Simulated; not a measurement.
# CaPd4: what a guessed cell relaxes into, part 3 of 3

The task: take a trial cell of CaPd4 to zero force and stress.

DFT PBE, scalar-relativistic, plane waves, PAW.

## Step 4: Spin check on a coarse mesh

input.yaml reads:

```yaml
crystal:
  lattice:
    - [4.8280568927, 0.0, 0.0]
    - [0.0, 4.8280568927, 0.0]
    - [0.0, 0.0, 4.8280568927]
  atoms:
    - { symbol: Ca, position: [0.5, 0.5, 0.5] }
    - { symbol: Pd, position: [0.0, 0.5, 0.5], spin: 1.0 }
    - { symbol: Pd, position: [0.5, 0.0, 0.5], spin: 1.0 }
    - { symbol: Pd, position: [0.5, 0.5, 0.0], spin: 1.0 }
    - { symbol: Pd, position: [0.0, 0.0, 0.0], spin: 1.0 }
basis:
  ecutwfc: 420
kpoints:
  mp_grid: { grid: [4, 4, 4] }
hamiltonian:
  xc: pbe
scf:
  occupations: { method: gaussian, width: 0.1 }
  lower_state_search: "off"
output:
  forces: true
  stress: true
  eigenvalues: true
  populations: true
magnetization:
  spin_polarized: true
```

Launch:

```bash
dft run input.yaml --threads 1 --pin off --max-ram 2048MiB --backend cpu --events-out ev --progress --plain --runs-dir out
```

What it wrote, cut to the lines that bear on the results:

```text
[...]
SCF converged after 18 iterations
Magnetization: -0.0000 μB (41.0000 up, 41.0000 down)
Absolute magnetization: 0.0000 μB (∫|ρ↑−ρ↓|, with the PAW one-centre terms)
Spin contamination: 0.0000 ħ² per cell (⟨S²⟩ above its minimum at these occupations)
[...]
       -0.000000       0.092510       0.000000
        0.000000       0.000000       0.092510
  P = ⅓ Tr σ = 0.0925 GPa (0.925 kbar)
--- Band table (eV; the first three rows and the last of 20) ---
[...]
--- Löwdin populations: 5 sites ---
  site symbol       q [e]    m [muB]
     0     Ca      9.4686    -0.0000
     1     Pd     17.7101    -0.0000
     2     Pd     17.7101    -0.0000
     3     Pd     17.7101    -0.0000
     4     Pd     17.5520    -0.0000
  spilling = 0.022551 (of n_electrons = 82.000000)
```

It took 16 s on 1 thread of Arm Neoverse V1, shared host; peak memory 0.39 GiB.

By site:

| atom | Löwdin electrons |
| --- | --- |
| Ca1 | 9.47 |
| Pd2 | 17.71 |
| Pd3 | 17.71 |
| Pd4 | 17.71 |
| Pd5 | 17.55 |

The Löwdin counts miss 1.85 of the 82 electrons, which the atomic orbitals do not span, so they are no charges.

The same cell is solved with trial moments on Pd. The largest site moment that stays is 0.00 μB and the cell's total 0.00 μB. The workflow keeps spin only above 0.25 μB on a site, so the next run goes without spin.

## Step 5: Full relaxation

The end of the coarse run is made exact in the group found at a tolerance of 0.06 Å and reduced to its primitive cell.

input.yaml reads:

```yaml
crystal:
  lattice:
    - [4.8280568927, 0.0, 0.0]
    - [0.0, 4.8280568927, 0.0]
    - [0.0, 0.0, 4.8280568927]
  atoms:
    - { symbol: Ca, position: [0.5, 0.5, 0.5] }
    - { symbol: Pd, position: [0.0, 0.5, 0.5] }
    - { symbol: Pd, position: [0.5, 0.0, 0.5] }
    - { symbol: Pd, position: [0.5, 0.5, 0.0] }
    - { symbol: Pd, position: [0.0, 0.0, 0.0] }
basis:
  ecutwfc: 420
kpoints:
  mp_grid: { grid: [8, 8, 8] }
hamiltonian:
  xc: pbe
scf:
  occupations: { method: gaussian, width: 0.1 }
output:
  forces: true
  stress: true
  eigenvalues: true
  write_density: true
  write_potential: true
  elf: true
  volumetric_format: npy
relax:
  adjacent_minimum: "off"
  f_tol: 0.01
  max_steps: 80
  cell: { stress_tol: 0.05 }
```

Launch:

```bash
dft run input.yaml --threads 1 --pin off --max-ram 2048MiB --backend cpu --events-out ev --progress --plain --runs-dir out
```

What it wrote, cut to the lines that bear on the results:

```text
Warning: RAYON_NUM_THREADS=1 ignored (pool sized by the plan → 1); use --threads N
[...]
[... 4 set-up lines as earlier in the session ...]
[...]
Crystal: 5 atoms, lattice volume = 112.543 Å³
[...]
    - [4.8263875827465075, -8.024708101613482e-35, 1.6049416203226965e-35]
    - [-8.024708101613482e-35, 4.8263875827465075, 0.0]
    - [1.6049416203226965e-35, -2.0061770254033706e-36, 4.8263875827465075]
  atoms:
    - { symbol: Ca, position: [0.5, 0.5, 0.5] }
    - { symbol: Pd, position: [3.1579879301171725e-36, 0.5, 0.5] }
    - { symbol: Pd, position: [0.5, -4.9862967317639535e-36, 0.5] }
    - { symbol: Pd, position: [0.5, 0.5, -2.1607285837643806e-36] }
    - { symbol: Pd, position: [3.989037385411164e-36, -8.310494552939925e-37, 1.9945186927055818e-36] }
```

It took 41 s on 1 thread of Arm Neoverse V1, shared host; peak memory 0.45 GiB.

Step by step:

```
step  E - E(step 1) (eV/cell)  largest force component (eV/Å)  pressure (GPa)  volume (Å³)
   1                   0.0000                          0.0000           -0.08       112.54
   2                  -0.0001                          0.0000           -0.03       112.43
   3                   0.0000                          0.0000           -0.03       112.43
```

Step 1 is the start. Step 3 repeats the geometry before it on a plane-wave basis chosen anew for that cell, so its energy need not be comparable with the rows above.

|  | before | after | change |
| --- | --- | --- | --- |
| a (Å) | 4.828 | 4.826 | 0.0 % |
| b (Å) | 4.828 | 4.826 | 0.0 % |
| c (Å) | 4.828 | 4.826 | 0.0 % |
| volume (Å³/atom) | 22.51 | 22.49 | -0.1 % |
| shortest distance (Å) | 2.414 | 2.413 | 0.0 % |
| space group (0.01 Å) | Pm-3m | Pm-3m | same |

Forces and stress were held to the start's 48 operations: a distortion of lower symmetry was not tested.

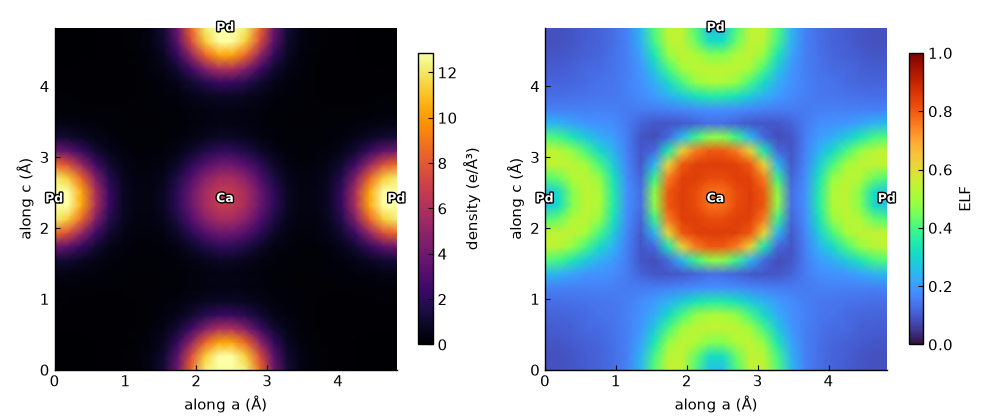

Density (left) and ELF (right) in a lattice plane of the grid's cell (edges 4.83 and 4.83 Å, at 0.500 of the third edge), which holds Ca and Pd. Only atoms in the plane are labelled. Both are smooth fields of the valence electrons: close to the nuclei they are not physical.

## Step 6: Variant: occupations.method fermi_dirac, occupations.width 0.15, preconditioner kerker

input.yaml, as its differences from that of step 5:

```diff
@@ -18,11 +18,8 @@
 scf:
-  occupations: { method: gaussian, width: 0.1 }
+  occupations: { method: fermi_dirac, width: 0.15 }
+  mixing: { preconditioner: kerker }
 output:
   forces: true
+  eigenvalues: true
   stress: true
-  eigenvalues: true
-  write_density: true
-  write_potential: true
-  elf: true
-  volumetric_format: npy
 relax:
```

Launch:

```bash
dft run input.yaml --threads 1 --pin off --max-ram 2048MiB --backend cpu --events-out ev --progress --plain --runs-dir out
```

What it wrote:

```text
Warning: RAYON_NUM_THREADS=1 ignored (pool sized by the plan → 1); use --threads N
band count auto-derived: 51 (N_el = 82.0; filled up to band 41; 50 by the electrons, moments and atoms)
[... 9 set-up lines as earlier in the session ...]
Crystal: 5 atoms, lattice volume = 112.543 Å³
Basis set: ecut = 420 eV, 2205 PW (Γ), exchange–correlation on 72×72×72 points (8 copies of the dense FFT grid, shifted against one another)
Bands: 51, of which v1, the nominal top of the filled ones, is band 41 counted from 1 (40 counted from 0)
[... 1 set-up line as earlier in the session ...]
Space group: Pm-3m (ITA 221), of the structure as read, at distance tolerance 4.8e-5 Å
k-points: 35 of 512
[... 8 set-up lines as earlier in the session ...]
SCF iter   1: F=—  HF=-29704.024196 eV  |F-HF|=—  |Δ(HF+E_count)|=         —  Δρ=8.50e-3  dr2=1.46e-1  ethr=1.77e-3  ⟨swp⟩=7.8  Hψ=7566  notcnv=0  defer=12
SCF iter   2: F=—  HF=-29704.015821 eV  |F-HF|=—  |Δ(HF+E_count)|=   8.38e-3  Δρ=6.06e-3  dr2=4.57e-2  ethr=1.78e-4  ⟨swp⟩=2.0  Hψ=2283  notcnv=0  defer=20
SCF iter   3: F=—  HF=-29704.011613 eV  |F-HF|=—  |Δ(HF+E_count)|=   4.21e-3  Δρ=2.25e-3  dr2=1.01e-2  ethr=5.58e-5  ⟨swp⟩=2.0  Hψ=1943  notcnv=0  defer=20
SCF iter   4: F=—  HF=-29704.010599 eV  |F-HF|=—  |Δ(HF+E_count)|=   1.01e-3  Δρ=1.24e-3  dr2=2.88e-3  ethr=1.23e-5  ⟨swp⟩=1.0  Hψ=1738  notcnv=0  defer=20
SCF iter   5: F=—  HF=-29704.010035 eV  |F-HF|=—  |Δ(HF+E_count)|=   5.64e-4  Δρ=5.03e-4  dr2=5.50e-4  ethr=3.52e-6  ⟨swp⟩=2.1  Hψ=1974  notcnv=0  defer=20
SCF iter   6: F=—  HF=-29704.009943 eV  |F-HF|=—  |Δ(HF+E_count)|=   9.24e-5  Δρ=2.05e-4  dr2=5.53e-5  ethr=6.70e-7  ⟨swp⟩=2.0  Hψ=2366  notcnv=0  defer=20
SCF iter   7: F=—  HF=-29704.010114 eV  |F-HF|=—  |Δ(HF+E_count)|=   1.72e-4  Δρ=6.13e-5  dr2=5.42e-6  ethr=6.75e-8  ⟨swp⟩=2.1  Hψ=1942  notcnv=0  defer=21
SCF iter   8: F=—  HF=-29704.010115 eV  |F-HF|=—  |Δ(HF+E_count)|=   6.38e-7  Δρ=1.73e-5  dr2=5.58e-7  ethr=6.61e-9  ⟨swp⟩=2.0  Hψ=2327  notcnv=0  defer=21
SCF iter   9: F=-29704.010115 eV  HF=-29704.010115 eV  |F-HF|=6.16e-9  |Δ(HF+E_count)|=   5.89e-8  Δρ=3.25e-6  dr2=1.33e-8  ethr=1.22e-10  ⟨swp⟩=8.5  Hψ=6836  notcnv=0
SCF 1 converged in 9 iterations: F = -29704.010115 eV  dr2 = 1.33e-8
relax step   1: F+E_penalty+E_count = -29704.01011491 eV  Δ(F+E_penalty+E_count) = +0.000e0 eV  max|allowed force component| = 3.471e-28 eV/Å  Δτ_max = 0.0000 Å  P = +0.092 GPa  Ω = 112.543 Å³  (9 SCF iters, dr2 threshold 1.00e-7 eV, accepted)
Crystal: 5 atoms, lattice volume = 112.684 Å³
[... 2 set-up lines as earlier in the session ...]
iter 1 solved again at ethr=1.53e-7 eV; its pass at ethr=3.10e-3 eV (dr2=1.26e-4 eV) is discarded
SCF iter   1: F=—  HF=-29704.009995 eV  |F-HF|=—  |Δ(HF+E_count)|=         —  Δρ=2.49e-4  dr2=1.51e-4  ethr=1.53e-7  ⟨swp⟩=2.9  Hψ=7023  notcnv=0
SCF iter   2: F=—  HF=-29704.009981 eV  |F-HF|=—  |Δ(HF+E_count)|=   1.40e-5  Δρ=1.67e-4  dr2=3.75e-5  ethr=1.53e-7  ⟨swp⟩=2.0  Hψ=2280  notcnv=0
SCF iter   3: F=—  HF=-29704.010141 eV  |F-HF|=—  |Δ(HF+E_count)|=   1.60e-4  Δρ=6.52e-5  dr2=1.29e-5  ethr=4.57e-8  ⟨swp⟩=2.0  Hψ=2134  notcnv=0
SCF iter   4: F=—  HF=-29704.010140 eV  |F-HF|=—  |Δ(HF+E_count)|=   5.25e-7  Δρ=3.35e-5  dr2=3.53e-6  ethr=1.57e-8  ⟨swp⟩=1.0  Hψ=1785  notcnv=0
SCF iter   5: F=—  HF=-29704.010139 eV  |F-HF|=—  |Δ(HF+E_count)|=   9.14e-7  Δρ=9.82e-6  dr2=2.89e-7  ethr=4.31e-9  ⟨swp⟩=2.0  Hψ=2024  notcnv=0
SCF iter   6: F=—  HF=-29704.010139 eV  |F-HF|=—  |Δ(HF+E_count)|=   7.74e-8  Δρ=3.66e-6  dr2=2.56e-8  ethr=3.52e-10  ⟨swp⟩=2.0  Hψ=2280  notcnv=0
SCF iter   7: F=-29704.010139 eV  HF=-29704.010139 eV  |F-HF|=2.35e-9  |Δ(HF+E_count)|=   3.07e-9  Δρ=1.46e-6  dr2=3.72e-9  ethr=2.59e-11  ⟨swp⟩=4.0  Hψ=5461  notcnv=0
SCF 2 converged in 7 iterations: F = -29704.010139 eV  dr2 = 3.72e-9
relax step   2: F+E_penalty+E_count = -29704.01013909 eV  Δ(F+E_penalty+E_count) = -2.418e-5 eV  max|allowed force component| = 2.693e-29 eV/Å  Δτ_max = 0.0000 Å  P = +0.036 GPa  Ω = 112.684 Å³  energy of the carried Pulay correction = -3.241e-5 eV  (7 SCF iters, dr2 threshold 2.12e-8 eV, accepted)
[... 1 set-up line as earlier in the session ...]
iter 1 solved again at ethr=4.56e-6 eV; its pass at ethr=3.10e-3 eV (dr2=3.74e-3 eV) is discarded
SCF iter   1: F=—  HF=-29704.010021 eV  |F-HF|=—  |Δ(HF+E_count)|=         —  Δρ=7.39e-6  dr2=3.25e-8  ethr=4.56e-6  ⟨swp⟩=2.3  Hψ=10570  notcnv=0
eigensolver tolerance schedule: the retry pair's looser diagonalisation over-reported the residual by 115028.47 of it (diagonalisation noise at an unbounded share of the residual, at the tolerance the schedule requests for it); recorded, not acted on — ethr = c·dr2/N_el stays at c = 1.0e-1
SCF iter   2: F=—  HF=-29704.010187 eV  |F-HF|=—  |Δ(HF+E_count)|=   1.66e-4  Δρ=4.57e-6  dr2=1.52e-8  ethr=3.96e-11  ⟨swp⟩=3.4  Hψ=4646  notcnv=0
SCF iter   3: F=—  HF=-29704.010187 eV  |F-HF|=—  |Δ(HF+E_count)|=  4.44e-10  Δρ=2.88e-6  dr2=4.43e-9  ethr=1.85e-11  ⟨swp⟩=1.5  Hψ=1807  notcnv=0
SCF iter   4: F=—  HF=-29704.010187 eV  |F-HF|=—  |Δ(HF+E_count)|=   1.08e-9  Δρ=1.24e-6  dr2=2.37e-9  ethr=5.40e-12  ⟨swp⟩=2.3  Hψ=2354  notcnv=0
SCF iter   5: F=—  HF=-29704.010187 eV  |F-HF|=—  |Δ(HF+E_count)|=  1.38e-10  Δρ=6.79e-7  dr2=9.72e-10  ethr=2.89e-12  ⟨swp⟩=2.1  Hψ=2084  notcnv=0
SCF iter   6: F=—  HF=-29704.010187 eV  |F-HF|=—  |Δ(HF+E_count)|=  6.91e-11  Δρ=2.31e-7  dr2=1.57e-10  ethr=1.19e-12  ⟨swp⟩=1.0  Hψ=1785  notcnv=0
SCF iter   7: F=-29704.010187 eV  HF=-29704.010187 eV  |F-HF|=2.55e-11  |Δ(HF+E_count)|=    0.00e0  Δρ=1.35e-7  dr2=3.45e-11  ethr=1.00e-12  ⟨swp⟩=3.1  Hψ=5654  notcnv=0
SCF 3 converged in 7 iterations: F = -29704.010187 eV  dr2 = 3.45e-11
relax step   3: F+E_penalty+E_count = -29704.01018674 eV  Δ(F+E_penalty+E_count) = -4.764e-5 eV  max|allowed force component| = 1.846e-29 eV/Å  Δτ_max = 0.0000 Å  P = +0.035 GPa  Ω = 112.684 Å³  stress off target by 3.53e-2 GPa  SCF on the basis re-selected at this cell (its energy is not comparable with the rows above)  (7 SCF iters)
basis re-selected at this cell: Δ(F+E_penalty+E_count) = -4.764e-5 eV, ΔP = -0.001 GPa vs the last step (what re-selecting the basis moved, of the pressure what is left beyond the Pulay correction that the steps carried, after the strain that the cell walked since its last selection, with what the two solves' SCF thresholds leave and, on support functions, any second-order correction that the steps lacked; it is no measure of the basis error at this ecutwfc). This SCF's stress stands 3.53e-2 GPa from its target on what of the cell is left free (relax.cell.stress_tol is 5.00e-2 GPa) and its largest allowed force component is 1.85e-29 eV/Å (relax.f_tol is 1.00e-2 eV/Å): within both
SCF converged after 7 iterations
Free energy (F): -29704.010187 eV
Harris-Foulkes:  -29704.010187 eV  (|F-HF|=2.55e-11)
Internal energy: -29703.765492 eV  (E = F + TS)
E sigma→0 (E₀):  -29703.887839 eV
Entropy (-TS):   -0.244695 eV (-48.939 meV/atom)
Fermi energy:    10.566332 eV
--- Per-component energies (eV) ---
  E_band       = -1243.368064
  E_kinetic    = 2347.815026
  E_local      = -10783.020413  (includes V_loc(G=0)·N_el)
  E_nonlocal   = 945.626236
  E_hartree    = 4326.932535
  E_xc         = -806.566912
  E_vxc        = -1009.917332  (∫ρ·V_xc dr)
  E_paw        = -15869.591193  (= ΣΔE_a)
  E_vpaw       = -1397.737356  (= ΣTr[D̂ρ^β])
  E_aug_tail   = 0.000726  (compensation charges beyond the density's cutoff)
  E_ewald      = -9864.961497
  E_smearing   = -0.244695  (= −TS)
  E_closure    = -0.000000  (closes the sum)
  Σ components = -29704.010187   (vs F -29704.010187, Δ=0.00e0)
--- Forces (eV/Å), atoms counted from 1 ---
  atom   1  Ca     0.00000000     0.00000000     0.00000000
  atom   2  Pd     0.00000000     0.00000000    -0.00000000
  atom   3  Pd    -0.00000000     0.00000000    -0.00000000
  atom   4  Pd    -0.00000000    -0.00000000    -0.00000000
  atom   5  Pd     0.00000000     0.00000000    -0.00000000
  max |Σ_I F_I| component: 3.39e-29 eV/Å
--- Stress (GPa, compression-positive) ---
        0.035284       0.000000      -0.000000
        0.000000       0.035284      -0.000000
       -0.000000      -0.000000       0.035284
  P = ⅓ Tr σ = 0.0353 GPa (0.353 kbar)
--- Band table (eV; the first three rows and the last of 35) ---
  k-point 0: bands = ["-72.7223", "-72.7198", "-72.7198", "-72.2053", "-38.7980", "-38.7980", "-38.7980", "-38.3841", "-38.3841", "-38.3841", "-38.3813", "-38.3813", "-38.3813", "-37.9557", "-37.9557", "-37.9557", "-28.5568", "-9.7683", "-9.7683", "-9.7683", "6.4992", "7.2627", "7.2627", "7.2627", "7.8281", "7.8281", "8.0032", "8.1773", "8.1773", "8.9160", "8.9160", "8.9160", "9.6140", "9.6140", "9.6140", "9.9515", "10.0221", "10.0221", "10.3138", "10.3138", "10.3138", "13.3558", "13.3558", "13.3558", "13.8045", "13.8045", "16.1902", "17.5457", "17.5457", "17.5457", "19.2286"]
  k-point 1: bands = ["-72.7222", "-72.7199", "-72.7198", "-72.2053", "-38.7987", "-38.7980", "-38.7980", "-38.3841", "-38.3840", "-38.3840", "-38.3814", "-38.3814", "-38.3813", "-37.9557", "-37.9557", "-37.9557", "-28.5529", "-9.7948", "-9.7694", "-9.7694", "6.6186", "7.2805", "7.3330", "7.3330", "7.8323", "7.9101", "8.0744", "8.2088", "8.2327", "8.8915", "8.9497", "8.9497", "9.5133", "9.5133", "9.6141", "9.9136", "9.9911", "10.0164", "10.2140", "10.2140", "10.3141", "12.3525", "13.5677", "13.5677", "13.7683", "14.4316", "16.5762", "17.3054", "17.3054", "17.5342", "18.8258"]
  k-point 2: bands = ["-72.7220", "-72.7201", "-72.7198", "-72.2053", "-38.8004", "-38.7979", "-38.7979", "-38.3842", "-38.3837", "-38.3837", "-38.3817", "-38.3817", "-38.3813", "-37.9558", "-37.9557", "-37.9557", "-28.5435", "-9.8579", "-9.7719", "-9.7719", "6.9489", "7.3256", "7.5330", "7.5330", "7.8418", "7.9592", "8.2647", "8.3845", "8.4528", "8.8301", "9.0462", "9.0462", "9.2314", "9.2314", "9.6143", "9.8012", "9.9092", "10.0009", "10.0009", "10.0056", "10.3146", "11.1575", "13.6780", "14.0954", "14.0954", "14.7793", "16.8548", "16.8548", "17.0679", "17.5073", "18.2286"]
  k-point 34: bands = ["-72.7206", "-72.7206", "-72.7206", "-72.2053", "-38.8415", "-38.7832", "-38.7832", "-38.3927", "-38.3927", "-38.3927", "-38.3733", "-38.3733", "-38.3733", "-37.9557", "-37.9557", "-37.9557", "-28.4774", "-9.9599", "-9.9599", "-9.9599", "7.8856", "7.8856", "7.8856", "8.0010", "8.6306", "8.6306", "8.6306", "9.0042", "9.0042", "9.0042", "9.2025", "9.2025", "9.7464", "9.7464", "9.7464", "9.9202", "9.9202", "9.9202", "10.1924", "10.1924", "11.1976", "11.1976", "11.1976", "12.8174", "13.6077", "13.6077", "13.6077", "13.9104", "15.1052", "15.1052", "16.7544"]
--- Relaxed structure (2 steps of the walk, 2 accepted, 1 SCFs on fresh bases) ---
  F+E_penalty+E_count = -29704.01018674 eV   max|allowed force component| = 1.846e-29 eV/Å   (the final SCF, on the basis selected at the relaxed cell)
  cell:  # Å, volume = 112.6840 Å³
    - [4.830078020024992, 1.6049416203226965e-35, -1.6049416203226965e-35]
    - [1.6049416203226965e-35, 4.830078020024992, -1.2037062152420224e-35]
    - [-8.024708101613482e-35, -1.2037062152420224e-35, 4.830078020024992]
  atoms:
    - { symbol: Ca, position: [0.5, 0.5, 0.5] }
    - { symbol: Pd, position: [-1.13022725919983e-35, 0.5, 0.5] }
    - { symbol: Pd, position: [0.5, -3.157987930117171e-36, 0.5] }
    - { symbol: Pd, position: [0.5, 0.5, -3.157987930117171e-36] }
    - { symbol: Pd, position: [2.0277606709173417e-35, 3.4904077122347686e-36, 9.972593463527909e-37] }
```

Wall time 40 s (1 thread of Arm Neoverse V1, shared host); peak memory 0.44 GiB.

| run | ending | energy change | pressure (GPa) | gap (eV) | force (eV/Å) | cycles | time |
| --- | --- | --- | --- | --- | --- | --- | --- |
| step 5 | converged | 0 | 0.0 | 0.00 | 0.00 | - | 41 s |
| variant | converged | +4.4 meV/atom (σ→0) | 0.0 | 0.00 | 0.00 | 23 | 40 s |

Changing the smearing and mixing moves the energy by +4.4 meV/atom (σ→0 values), and the final volume goes from 112.43 to 112.68 Å³.

## Step 7: What came out

This closing draws on all 3 parts. Changes of volume or cell count from the first structure of part 1.

| quantity | value |
| --- | --- |
| symmetry at the end (tolerance 0.05 Å) | space group Pm-3m (No. 221) |
| conventional cell | a = 4.826 Å, b = 4.826 Å, c = 4.826 Å, α = 90.00°, β = 90.00°, γ = 90.00° |
| volume | 22.49 Å³/atom |
| energy over the elements | +0.87 eV/atom |
| gap on the mesh | none (metal) |

**Reading.** The space group Pm-3m (No. 221) is kept, and the volume per atom grows by 15.2 % from the first guess. With a positive formation energy it can't be a ground state. No finished test with a distortion of lower symmetry is shown, so the end may be a saddle point. Other magnetic orders were not searched.
